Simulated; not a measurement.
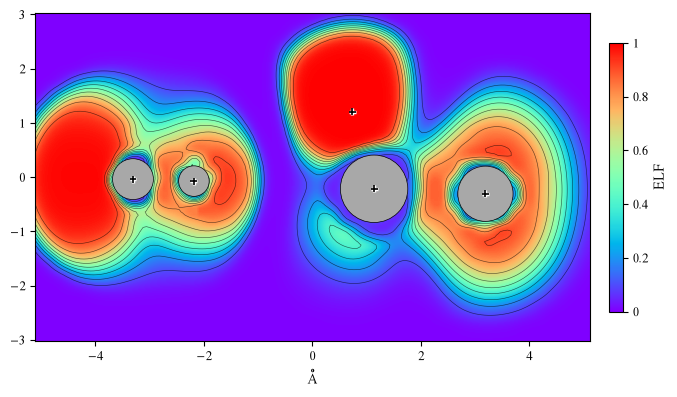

The ELF on a plane through atoms (crosses mark nuclei in the plane; grey discs cover the cores).

All numbers below come from RKS PBE0-D4/def2-TZVPPD.

Candidates:
A. CO···ClH3Si (SMILES [C-]#[O+].[SiH3]Cl)
B. Br···CH4S (SMILES [Br-].CS) (charge −1)

**Which system is this?**

Candidate A: CO···ClH3Si on the plane of atoms Cl4, Si3 and H6, which holds C, O, Si, Cl and H. Si3···O2 (3.33 Å): the ELF dips to about 0 between them; a non-bonded, intermolecular contact. C–O (1.12 Å): the ELF peaks at about 0.85 between the atoms: a short, multiple covalent bond.

Timing: of two timed runs behind this (PBE0-D4/def2-TZVPPD), the shorter took 1.2 s of wall time and the longer 1.7 s, on 4 threads of Intel Xeon 6975P-C or Intel Xeon Platinum 8488C. Shared hosts; development build.
